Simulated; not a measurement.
# Layer-resolved density of states of four layers of 1T-PtS₂

The density of states of four layers of 1T-PtS₂, projected onto the atoms of each layer (PBE-D3(BJ), 18 × 18 k-points in the plane). Symbols along the top name the layers, the dashed line is the valence edge. The brightest or darkest 1 % of values share one colour.

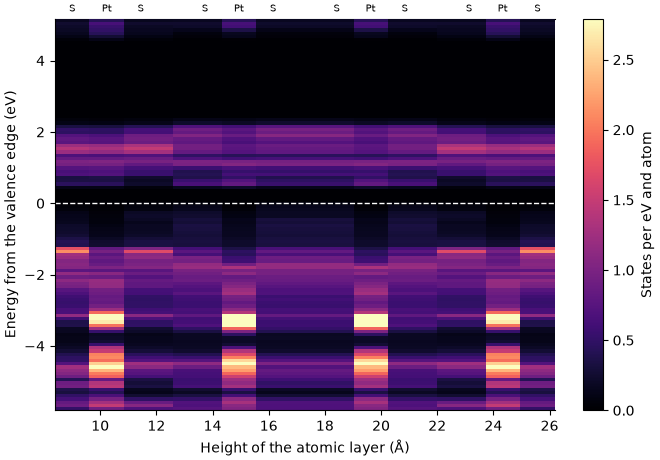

On this mesh of k-points the gap is 0.41 eV, and no layer has states in it. In the top 1 eV of the valence band the S layers at 13.7, 16.2, 18.4 and 20.8 Å have the most states per atom (0.25 per eV), in the lowest 1 eV of the conduction band several layers, among them the Pt one at 14.9 Å, (0.59). Spin–orbit coupling is left out.

Unless a measurement is named, the values are calculated.

Measured cost: 58 s on 4 threads of Arm Neoverse V2, shared host (SCF, bands and DOS, PBE-D3(BJ), PtS2, 12 atoms, k-mesh 18×18×1, cutoff 420 eV).
